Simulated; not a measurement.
The calculation's input:

```
crystal:
  periodic: [false, false, false]
  atoms:
    - {symbol: Ga, position_ang: [0.071451, 0.089213, 0.077629]}
    - {symbol: N, position_ang: [1.018247, 1.269690, 1.095936]}
    - {symbol: C, position_ang: [0.974326, -1.586530, -0.417036]}
    - {symbol: H, position_ang: [1.978018, -1.645773, 0.007043]}
    - {symbol: C, position_ang: [-1.757285, 0.610349, -0.424626]}
    - {symbol: H, position_ang: [1.959728, 1.114221, 1.413880]}
    - {symbol: H, position_ang: [0.664739, 2.157912, 1.408603]}
    - {symbol: H, position_ang: [0.402190, -2.450050, -0.068552]}
    - {symbol: H, position_ang: [1.055649, -1.672065, -1.503698]}
    - {symbol: H, position_ang: [-1.865487, 0.635152, -1.511981]}
    - {symbol: H, position_ang: [-2.020395, 1.593594, -0.031136]}
    - {symbol: H, position_ang: [-2.481284, -0.115812, -0.046061]}
basis:
  gaussian: {orbitals: def2-TZVPP}
hamiltonian: {xc: pbe0, dispersion: d4}
output: {orbitals: {seedname: orbitals}}
```

Command:

```sh
dft run in.yaml --threads 8 --pin off --events-out ev --progress --plain --max-ram 19148MiB
```

The reactant side of a reaction path; geometry: PBE0-D4/def2-TZVP; a saddle point, not a minimum.

Level of theory: RKS PBE0-D4/def2-TZVPP.

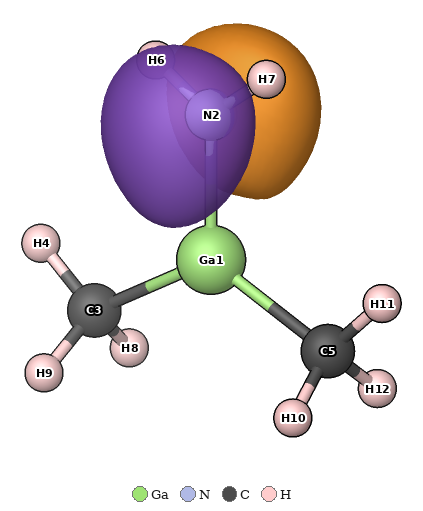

C₂H₈GaN. The HOMO at ±0.15 Å⁻³ᐟ² (orange and purple are the two phases), seen at an oblique angle.

Where does this orbital lie, and at what energy?

Answer. It lies mainly on N2 (about 70 %) and Ga1 (about 15 %); largely a lone pair of N2. Its energy is −6.99 eV.

Run time: the PBE0-D4/def2-TZVPP run behind this (12 atoms in its input) took 1.8 s on 8 threads of Arm Neoverse V1. The host was shared, so the time is rough. The program was a development build.
